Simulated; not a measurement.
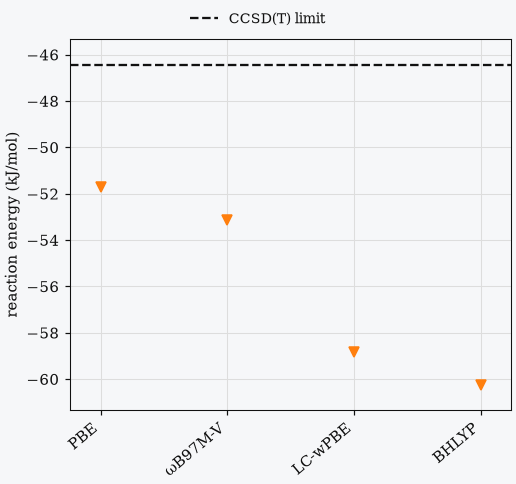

Electronic reaction energy of CdNH₃S ([NH2][Cd][SH]) + HF (F) → CdHSF ([F][Cd][SH]) + NH₃ (N) (SMILES in brackets) at several levels (functionals in def2-TZVPP unless a basis is named), isolated molecules at PBE0-D4 triple-zeta geometries, minima by their frequencies, no zero-point or thermal terms. The line is frozen-core CCSD(T) at the basis limit (MP2 extrapolated from triple and quadruple zeta, plus CCSD(T) less MP2 in a smaller set). No dispersion term is added to PBE, LC-wPBE and BHLYP. Core potentials past Kr. The limit lies 5.8 kJ/mol from CCSD(T)/def2-TZVPP, so the line itself is uncertain by a part of that.

What range do the values span, the line included?

From −60.2 kJ/mol (BHLYP) to −46.4 kJ/mol (CCSD(T) limit).

Give the values.

| level | kJ/mol | less CCSD(T) limit |
| --- | --- | --- |
| PBE | −51.7 | −5.3 |
| ωB97M-V | −53.1 | −6.7 |
| LC-wPBE | −58.8 | −12.4 |
| BHLYP | −60.2 | −13.8 |
| CCSD(T) limit | −46.4 | 0.0 |

Caveats: outer-core shells are correlated without core-valence functions, which makes the correlated values less sure.
